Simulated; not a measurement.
# The H-GeGe-H chair bilayer (AA) between two gates, part 2 of 3

How do the bands of the H-GeGe-H chair bilayer (AA) follow a displacement field between two gates?

Plane-wave DFT, PBE-D3(BJ), built-in PAW.

So far. Step 2 (Relaxation): The lattice constant a goes from 3.960 to 4.046 Å.

## 3. Gated layer, displacement field 0, start network

The slab is cut off from its images along the normal. Two sheets of opposite charge stand for the gates, so the stack stays neutral in a displacement field; barriers ahead of the sheets keep electrons from leaking to them. The uncharged case sets the zero.

The cell differs from the one that the last finished run ended in (c 50.840 → 48.595 Å).

File input.yaml:

```yaml
crystal:
  lattice:
    - [4.0458114069, 0.0, 0.0]
    - [-2.0229057035, 3.5037754573, 0.0]
    - [0.0, 0.0, 48.5946289032]
  atoms:
    - { symbol: H, position: [0.6666666667, 0.3333333333, 0.4105391985] }
    - { symbol: Ge, position: [0.6666666667, 0.3333333333, 0.4424483047] }
    - { symbol: Ge, position: [0.3333333333, 0.6666666667, 0.457594538] }
    - { symbol: H, position: [0.3333333333, 0.6666666667, 0.4894280727] }
    - { symbol: H, position: [0.6666666667, 0.3333333333, 0.5105719273] }
    - { symbol: Ge, position: [0.6666666667, 0.3333333333, 0.542405462] }
    - { symbol: Ge, position: [0.3333333333, 0.6666666667, 0.5575516953] }
    - { symbol: H, position: [0.3333333333, 0.6666666667, 0.5894608015] }
  periodic: [true, true, false]
  symmetry: { detect: true }
kpoints:
  mp_grid: { grid: [24, 24, 1] }
  band_path:
    path: [[0, 0, 0], [0.5, 0, 0], [0.33333333, 0.33333333, 0], [0, 0, 0]]
    npoints: 16
hamiltonian:
  xc: pbe
  dispersion: d3bj
scf:
  occupations: { method: fermi_dirac, width: 0.02585 }
  convergence: { dr2_threshold: 1.0e-10 }
output:
  forces: true
  eigenvalues: true
  dos: { projected: true, e_range: [-3, 3], de: 0.01 }
  write_potential: true
  write_density: true
  volumetric_format: npy
  elf: true
external_charges:
  - { charge: 0, barrier: 10, axis: 3, height: 32.145, sigma: 0.25 }
  - { charge: 0, barrier: 10, axis: 3, height: 16.45, sigma: 0.25 }
```

On the command line:

```
dft run input.yaml --threads 4 --pin off --max-ram 8192MiB --backend cpu --events-out ev --progress --plain --runs-dir out
```

Numbers of over 12 decimals in the logs are rounded to 6 here.

Output:

```text
[...]
Crystal: 8 atoms, lattice volume = 688.859 Å³
Basis set: ecut = 420 eV, 13495 PW (Γ), exchange–correlation on 60×60×720 points (8 copies of the dense FFT grid, shifted against one another)
Bands: 38, of which v1, the nominal top of the filled ones, is band 30 counted from 1 (29 counted from 0)
Symmetry: 6 space group operations
k-points: 61 of 576 (time reversal used)
[...]
SCF iter   1: F=—  HF=-17243.451330 eV  |F-HF|=—  |Δ(HF+E_count)|=         —  Δρ=8.78e-4  dr2=3.23e-2  ethr=1.77e-3  ⟨swp⟩=12.9  Hψ=14561  notcnv=0  defer=9
[...]
SCF iter  11: F=-17243.442666 eV  HF=-17243.442666 eV  |F-HF|=7.91e-9  |Δ(HF+E_count)|=   1.04e-9  Δρ=6.10e-8  dr2=4.78e-11  ethr=1.00e-12  ⟨swp⟩=21.3  Hψ=18450  notcnv=0
SCF 1 converged in 11 iterations: F = -17243.442666 eV  dr2 = 4.78e-11
[...]
NSCF: frozen V_eff on 49 k-points
[...]
SCF converged after 11 iterations
Free energy (F): -17243.442666 eV
[...]
Internal energy: -17243.442666 eV  (E = F + TS)
E sigma→0 (E₀):  -17243.442666 eV
Fermi energy:    -4.386129 eV
[...]
--- Forces (eV/Å), atoms and charges each counted from 1 ---
  atom   1  H      0.00000000     0.00000000     0.00099613
  atom   2  Ge    -0.00000000     0.00000000    -0.00028884
  atom   3  Ge     0.00000000    -0.00000000     0.00022257
  atom   4  H      0.00000000     0.00000000    -0.00071845
  atom   5  H     -0.00000000    -0.00000000     0.00071859
  atom   6  Ge     0.00000000     0.00000000    -0.00022284
  atom   7  Ge    -0.00000000    -0.00000000     0.00028841
  atom   8  H      0.00000000     0.00000000    -0.00099536
  external charge   1     0.00000000     0.00000000     0.00044763
  external charge   2     0.00000000     0.00000000    -0.00044813
  max |Σ_I F_I| component, the external charges' with the atoms': 2.94e-7 eV/Å
--- Band table (eV; the first three rows and the last of 61) ---
  k-point 0: bands = [... 26 lower, -4.9450, -4.9450, -4.8923, -4.8923, -3.9137, -3.6330, -0.9237, -0.7879, ... 4 higher]
  k-point 1: bands = [... 26 lower, -5.2357, -5.1980, -4.9870, -4.9337, -3.5839, -3.3833, -0.9782, -0.8465, ... 4 higher]
  k-point 2: bands = [... 26 lower, -5.8229, -5.6806, -5.1034, -5.0487, -3.0603, -2.9300, -1.0600, -0.9412, ... 4 higher]
  k-point 60: bands = [... 26 lower, -8.2108, -8.1228, -7.7225, -7.7225, -1.1133, -0.9086, -0.9086, -0.0541, ... 4 higher]
```

Run time: 50 s. Hardware: 4 threads of Intel Xeon Platinum 8488C (Sapphire Rapids), shared host; peak memory 1.9 GiB; 3.3 min of CPU time.

This step gave:

```yaml
gap_on_the_k_mesh: 0.9785 eV
gap_along_the_path: 0.9785 eV
smallest_direct_gap_along_the_path: 0.9785 eV
gap_the_smaller_of_path_and_mesh: 0.9785 eV
potential_beyond_the_upper_barrier_and_gate_less_the_barrier_from_the_fermi_level: 4.386 eV
```

Running mean over a fixed 2.6 Å (it still follows the layers) of the planar mean; beyond a gate it holds the 10 eV model barrier. Table of electron's electrostatic potential energy less the Fermi level by z:

| z (Å) | electron's electrostatic potential energy less the Fermi level (eV) |
| --- | --- |
| 5.0 | 14.4 |
| 7.5 | 14.4 |
| 10.0 | 14.4 |
| 12.5 | 14.4 |
| 15.0 | 14.2 |
| 17.5 | 5.38 |
| 20.0 | 1.64 |
| 22.5 | -4.14 |
| 25.0 | 0.606 |
| 27.5 | -3.66 |
| 30.0 | 4.09 |
| 32.5 | 10.8 |
| 35.0 | 14.4 |
| 37.5 | 14.4 |
| 40.0 | 14.4 |
| 42.5 | 14.4 |

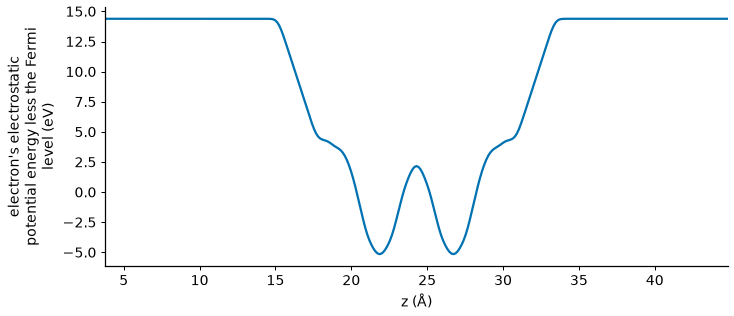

Electron's electrostatic potential energy less the Fermi level, plotted against z.

The density of states has structure finer than the step of the table below, so its rows give means over 0.25 eV, whole bins alone (the curve runs from -3 to 2.47 eV). Peaks (eV: height): -2.080: 3.56, 2.010: 2.64.

The density of states by energy, zero at the Fermi level of the run, which the smearing sets inside the gap; means over each step:

| energy (eV) | density of states (states/eV a cell) |
| --- | --- |
| -2.75 | 3.20 |
| -2.50 | 2.65 |
| -2.25 | 2.55 |
| -2.00 | 2.84 |
| -1.75 | 1.79 |
| -1.50 | 1.38 |
| -1.25 | 1.12 |
| -1.00 | 0.922 |
| -0.75 | 0.775 |
| -0.50 | 0.204 |
| -0.25 | 0 |
| 0.00 | 0 |
| 0.25 | 0 |
| 0.50 | 0.00897 |
| 0.75 | 0.0590 |
| 1.00 | 0.131 |
| 1.25 | 0.291 |
| 1.50 | 1.66 |
| 1.75 | 2.21 |
| 2.00 | 2.46 |
| 2.25 | 1.75 |

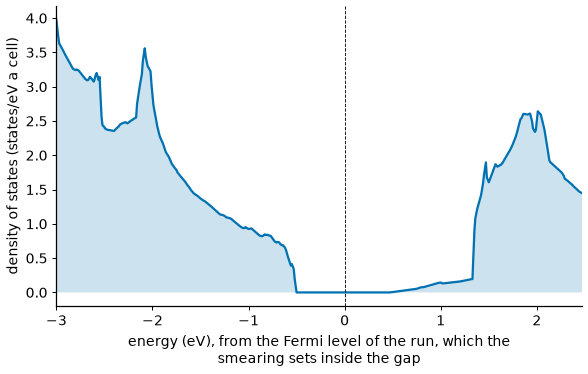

Density of states against energy.

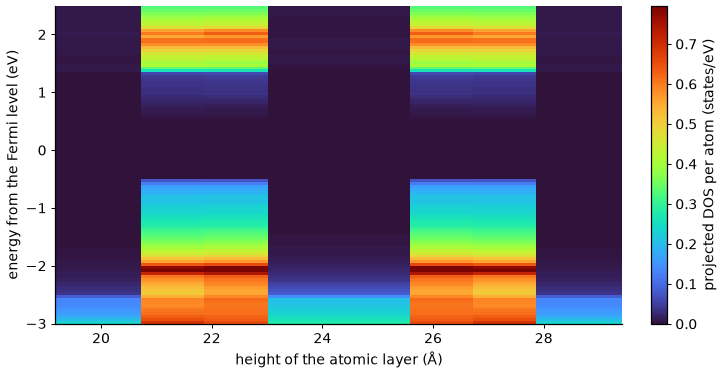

Projected DOS per atom over height of the atomic layer and energy from the Fermi level. Layers: H Ge Ge H H Ge Ge H from below.

The electronic bands at the labelled points (eV, zero at the Fermi level of the run, which the smearing sets inside the gap):

```csv
point,band 27,band 28,band 29,band 30,band 31,band 32,band 33,band 34
Γ,-0.56,-0.56,-0.51,-0.51,0.47,0.75,3.46,3.60
M,-3.45,-3.20,-2.08,-2.02,1.35,1.43,3.11,3.50
K,-3.82,-3.74,-3.34,-3.34,3.27,3.48,3.48,4.33
Γ,-0.56,-0.56,-0.51,-0.51,0.47,0.75,3.46,3.60
```

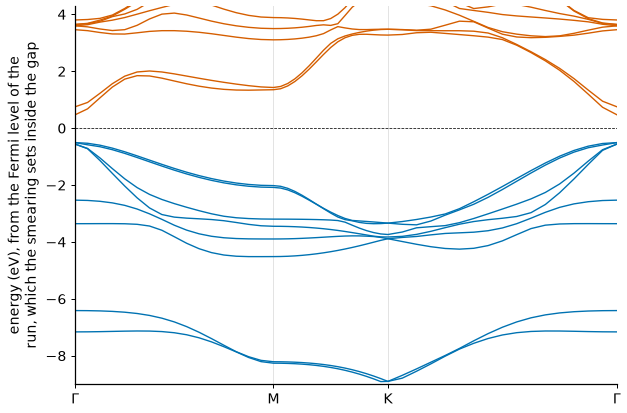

Electronic bands along the path; lines of filled and empty bands in two colours.

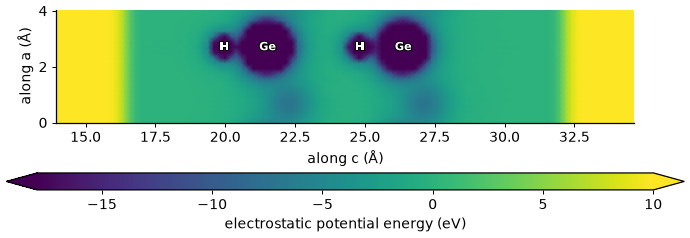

Electrostatic potential energy in the ca plane at fractional y = 0.333, with atoms of H and Ge within 0.2 Å of it. With pseudopotentials it is smooth inside the atoms' cores, unlike the true potential. The far vacuum is left out of the map.

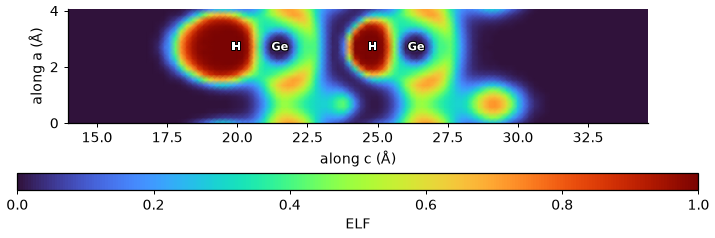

ELF in the ca plane at fractional y = 0.333, with atoms of H and Ge within 0.2 Å of it. It is the smooth field of the valence electrons, not physical close to the nuclei. The far vacuum is left out of the map.

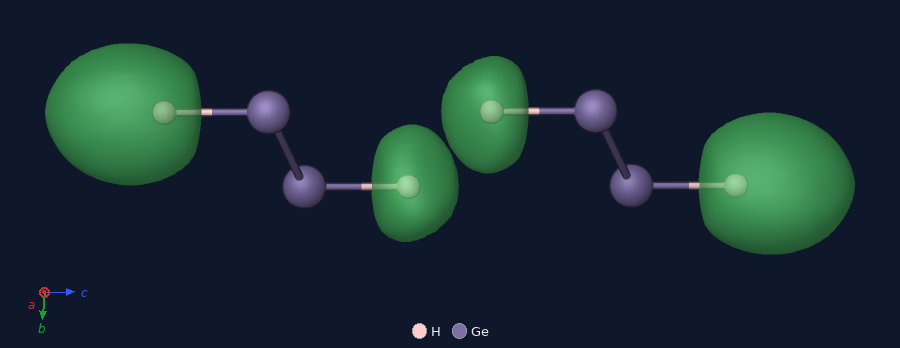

Surface of ELF = 0.85.

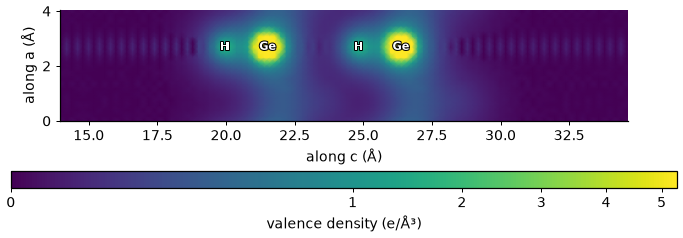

Valence density in the ca plane at fractional y = 0.333, with atoms of H and Ge within 0.2 Å of it. It is the smooth field of the valence electrons, not physical close to the nuclei. The colour scale is stretched toward low values. The far vacuum is left out of the map.

The gap, the smaller of path and mesh, is 0.979 eV.

## 4. Gated layer, displacement field 0.905 V/nm

Changes to input.yaml since step 3:

```diff
@@ -30,3 +30,2 @@
   eigenvalues: true
-  dos: { projected: true, e_range: [-3, 3], de: 0.01 }
   write_potential: true
@@ -34,5 +33,6 @@
   volumetric_format: npy
-  elf: true
 external_charges:
   - { charge: 0, barrier: 10, axis: 3, height: 32.145, sigma: 0.25 }
+  - { charge: -0.007088, axis: 3, height: 33.645, sigma: 0.5 }
   - { charge: 0, barrier: 10, axis: 3, height: 16.45, sigma: 0.25 }
+  - { charge: 0.007088, axis: 3, height: 14.95, sigma: 0.5 }
```

Output:

```text
[...]
Crystal: 8 atoms, lattice volume = 688.859 Å³
Basis set: ecut = 420 eV, 13495 PW (Γ), exchange–correlation on 60×60×720 points (8 copies of the dense FFT grid, shifted against one another)
Bands: 38, of which v1, the nominal top of the filled ones, is band 30 counted from 1 (29 counted from 0)
Symmetry: 6 space group operations
k-points: 61 of 576 (time reversal used)
[...]
SCF iter   1: F=—  HF=-17244.411919 eV  |F-HF|=—  |Δ(HF+E_count)|=         —  Δρ=2.44e-2  dr2=3.48e0  ethr=3.10e-3  ⟨swp⟩=13.8  Hψ=15138  notcnv=0
[...]
SCF iter  12: F=-17243.439244 eV  HF=-17243.439244 eV  |F-HF|=2.79e-9  |Δ(HF+E_count)|=   9.57e-9  Δρ=1.25e-7  dr2=8.61e-11  ethr=1.00e-12  ⟨swp⟩=21.2  Hψ=22022  notcnv=0
SCF 1 converged in 12 iterations: F = -17243.439244 eV  dr2 = 8.61e-11
[...]
SCF converged after 12 iterations
Free energy (F): -17243.439244 eV
[...]
Internal energy: -17243.439244 eV  (E = F + TS)
E sigma→0 (E₀):  -17243.439244 eV
Fermi energy:    -4.375847 eV
[...]
--- Forces (eV/Å), atoms and charges each counted from 1 ---
  atom   1  H     -0.00000000     0.00000000    -0.01363707
  atom   2  Ge     0.00000000     0.00000000     0.01493037
  atom   3  Ge     0.00000000    -0.00000000     0.01131536
  atom   4  H      0.00000000     0.00000000    -0.01240921
  atom   5  H      0.00000000    -0.00000000    -0.01151657
  atom   6  Ge     0.00000000     0.00000000     0.01102382
  atom   7  Ge     0.00000000    -0.00000000     0.01527704
  atom   8  H      0.00000000    -0.00000000    -0.01489224
  external charge   1     0.00000000     0.00000000     0.00040383
  external charge   2     0.00000000     0.00000000    -0.00032071
  external charge   3     0.00000000     0.00000000    -0.00049736
  external charge   4     0.00000000     0.00000000     0.00032060
  max |Σ_I F_I| component, the external charges' with the atoms': 2.14e-6 eV/Å
--- Band table (eV; the first three rows and the last of 61) ---
  k-point 0: bands = [... 26 lower, -4.9801, -4.9801, -4.8582, -4.8582, -3.9242, -3.6238, -0.9666, -0.8246, ... 4 higher]
  k-point 1: bands = [... 26 lower, -5.2744, -5.1604, -5.0219, -4.8999, -3.5980, -3.3705, -1.0174, -0.8458, ... 4 higher]
  k-point 2: bands = [... 26 lower, -5.8399, -5.6642, -5.1379, -5.0152, -3.0805, -2.9112, -1.0971, -0.9229, ... 4 higher]
  k-point 60: bands = [... 26 lower, -8.2377, -8.0969, -7.7381, -7.6969, -1.1170, -0.9145, -0.9095, -0.0530, ... 4 higher]
```

Elapsed: 54 s, on 4 threads; peak memory 1.8 GiB; 3.5 min of CPU time.

Numbers from this step:

```
gap along the path                                                                  : 0.9340 eV
smallest direct gap along the path                                                  : 0.9340 eV
gap, the smaller of path and mesh                                                   : 0.9340 eV
potential beyond the upper barrier and gate, less the barrier, from the Fermi level : 4.884 eV
```

The electronic bands at the labelled points (eV, zero at the Fermi level of the run, which the smearing sets inside the gap):

```
point  band 27  band 28  band 29  band 30  band 31  band 32  band 33  band 34
    Γ    -0.60    -0.60    -0.48    -0.48     0.45     0.75     3.41     3.55
    M    -3.47    -3.20    -2.12    -2.00     1.31     1.45     3.09     3.49
    K    -3.86    -3.72    -3.36    -3.32     3.26     3.46     3.47     4.32
    Γ    -0.60    -0.60    -0.48    -0.48     0.45     0.75     3.41     3.55
```

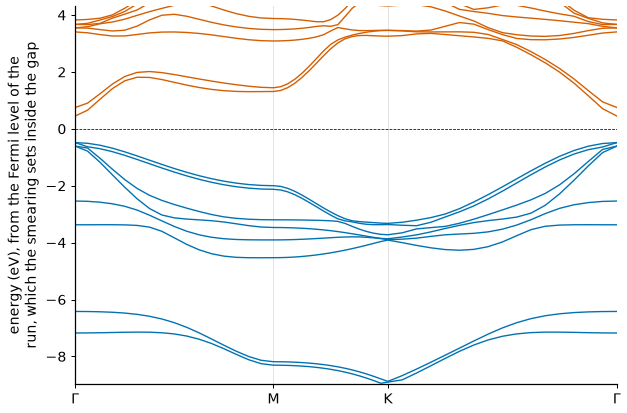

Electronic bands along the path; lines of filled and empty bands in two colours.

The gap, the smaller of path and mesh, is 0.934 eV.

## 5. Gated layer, displacement field 1.81 V/nm

Changes to input.yaml since step 4:

```diff
@@ -35,4 +35,4 @@
   - { charge: 0, barrier: 10, axis: 3, height: 32.145, sigma: 0.25 }
-  - { charge: -0.007088, axis: 3, height: 33.645, sigma: 0.5 }
+  - { charge: -0.014176, axis: 3, height: 33.645, sigma: 0.5 }
   - { charge: 0, barrier: 10, axis: 3, height: 16.45, sigma: 0.25 }
-  - { charge: 0.007088, axis: 3, height: 14.95, sigma: 0.5 }
+  - { charge: 0.014176, axis: 3, height: 14.95, sigma: 0.5 }
```

Output:

```text
[...]
Crystal: 8 atoms, lattice volume = 688.859 Å³
Basis set: ecut = 420 eV, 13495 PW (Γ), exchange–correlation on 60×60×720 points (8 copies of the dense FFT grid, shifted against one another)
Bands: 38, of which v1, the nominal top of the filled ones, is band 30 counted from 1 (29 counted from 0)
Symmetry: 6 space group operations
k-points: 61 of 576 (time reversal used)
[...]
--- Band table (eV; the first three rows and the last of 61) ---
  k-point 0: bands = [... 26 lower, -5.0337, -5.0337, -4.8078, -4.8078, -3.9523, -3.5994, -1.0661, -0.8788, ... 4 higher]
  k-point 1: bands = [... 26 lower, -5.3281, -5.1097, -5.0755, -4.8495, -3.6330, -3.3392, -1.1057, -0.8784, ... 4 higher]
  k-point 2: bands = [... 26 lower, -5.8782, -5.6278, -5.1913, -4.9650, -3.1240, -2.8716, -1.1757, -0.9091, ... 4 higher]
  k-point 60: bands = [... 26 lower, -8.2813, -8.0505, -7.7436, -7.6627, -1.1280, -0.9270, -0.9173, -0.0494, ... 4 higher]
[key lines of the parts left out:]
SCF converged after 13 iterations
Free energy (F): -17243.428980 eV
Fermi energy:    -4.364799 eV
```

It took 57 s on 4 threads; peak memory 1.8 GiB.

The gap, the smaller of path and mesh, is 0.856 eV.

## 6. Gated layer, displacement field 2.71 V/nm

Changes to input.yaml since step 5:

```diff
@@ -35,4 +35,4 @@
   - { charge: 0, barrier: 10, axis: 3, height: 32.145, sigma: 0.25 }
-  - { charge: -0.014176, axis: 3, height: 33.645, sigma: 0.5 }
+  - { charge: -0.021263, axis: 3, height: 33.645, sigma: 0.5 }
   - { charge: 0, barrier: 10, axis: 3, height: 16.45, sigma: 0.25 }
-  - { charge: 0.014176, axis: 3, height: 14.95, sigma: 0.5 }
+  - { charge: 0.021263, axis: 3, height: 14.95, sigma: 0.5 }
```

Output:

```text
[...]
Crystal: 8 atoms, lattice volume = 688.859 Å³
Basis set: ecut = 420 eV, 13495 PW (Γ), exchange–correlation on 60×60×720 points (8 copies of the dense FFT grid, shifted against one another)
Bands: 38, of which v1, the nominal top of the filled ones, is band 30 counted from 1 (29 counted from 0)
Symmetry: 6 space group operations
k-points: 61 of 576 (time reversal used)
[...]
--- Band table (eV; the first three rows and the last of 61) ---
  k-point 0: bands = [... 26 lower, -5.0901, -5.0901, -4.7567, -4.7567, -3.9919, -3.5658, -1.1917, -0.9355, ... 4 higher]
  k-point 1: bands = [... 26 lower, -5.3837, -5.1319, -5.0591, -4.7984, -3.6788, -3.2996, -1.2193, -0.9354, ... 4 higher]
  k-point 2: bands = [... 26 lower, -5.9244, -5.5848, -5.2477, -4.9139, -3.1758, -2.8265, -1.2746, -0.9336, ... 4 higher]
  k-point 60: bands = [... 26 lower, -8.3003, -8.0010, -7.7399, -7.6217, -1.1459, -0.9459, -0.9321, -0.0438, ... 4 higher]
[key lines of the parts left out:]
SCF converged after 13 iterations
Free energy (F): -17243.411876 eV
Fermi energy:    -4.359057 eV
```

The job ended after 53 s (4 threads; peak memory 1.8 GiB; 3.5 min of CPU time).

The gap, the smaller of path and mesh, is 0.765 eV.

## 7. Gated layer, displacement field 3.62 V/nm

Changes to input.yaml since step 6:

```diff
@@ -30,2 +30,3 @@
   eigenvalues: true
+  dos: { projected: true, e_range: [-3, 3], de: 0.01 }
   write_potential: true
@@ -33,6 +34,7 @@
   volumetric_format: npy
+  elf: true
 external_charges:
   - { charge: 0, barrier: 10, axis: 3, height: 32.145, sigma: 0.25 }
-  - { charge: -0.021263, axis: 3, height: 33.645, sigma: 0.5 }
+  - { charge: -0.028351, axis: 3, height: 33.645, sigma: 0.5 }
   - { charge: 0, barrier: 10, axis: 3, height: 16.45, sigma: 0.25 }
-  - { charge: 0.021263, axis: 3, height: 14.95, sigma: 0.5 }
+  - { charge: 0.028351, axis: 3, height: 14.95, sigma: 0.5 }
```

Output:

```text
[...]
Crystal: 8 atoms, lattice volume = 688.859 Å³
Basis set: ecut = 420 eV, 13495 PW (Γ), exchange–correlation on 60×60×720 points (8 copies of the dense FFT grid, shifted against one another)
Bands: 38, of which v1, the nominal top of the filled ones, is band 30 counted from 1 (29 counted from 0)
Symmetry: 6 space group operations
k-points: 61 of 576 (time reversal used)
[...]
--- Band table (eV; the first three rows and the last of 61) ---
  k-point 0: bands = [... 26 lower, -5.1480, -5.1480, -4.7062, -4.7062, -4.0387, -3.5277, -1.3323, -0.9936, ... 4 higher]
  k-point 1: bands = [... 26 lower, -5.4404, -5.1898, -5.0094, -4.7479, -3.7301, -3.2569, -1.3504, -0.9977, ... 4 higher]
  k-point 2: bands = [... 26 lower, -5.9736, -5.5397, -5.3055, -4.8635, -3.2313, -2.7803, -1.3897, -0.9872, ... 4 higher]
  k-point 60: bands = [... 26 lower, -8.3263, -7.9513, -7.7291, -7.5759, -1.1706, -0.9709, -0.9539, -0.0366, ... 4 higher]
[key lines of the parts left out:]
SCF converged after 12 iterations
Free energy (F): -17243.387933 eV
Fermi energy:    -4.357185 eV
```

Run time: 61 s. Hardware: 4 threads; peak memory 1.9 GiB.

Running mean over a fixed 2.6 Å (it still follows the layers) of the planar mean; beyond a gate it holds the 10 eV model barrier. Electron's electrostatic potential energy less the Fermi level against z:

```
z (Å)  electron's electrostatic potential energy less the Fermi level (eV)
    5                                                                 12.3
   10                                                                 12.3
   15                                                                 12.3
   20                                                                 1.22
   25                                                                0.661
   30                                                                 4.79
   35                                                                 16.4
   40                                                                 16.4
```

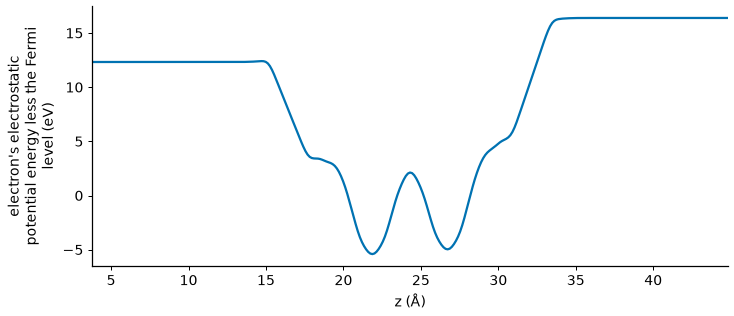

Electron's electrostatic potential energy less the Fermi level against z.

The gap, the smaller of path and mesh, is 0.668 eV.

(Part 2 of 3 ends here.)

[Logs are printed without paths, hosts, clocks, repeated set-up lines and the standing remarks that a program may print on its own settings, such as how far it seeks lower states.]

[Hosts, paths, dates, database ids (printed as entryN), source tags and the programs' standing remarks are cut or masked in the printed files.]

[Maps of the electrostatic potential energy from the program leave out the sawtooth potential of an applied field or a dipole correction, so their vacuum need not be flat; planar profiles and work functions include it.]
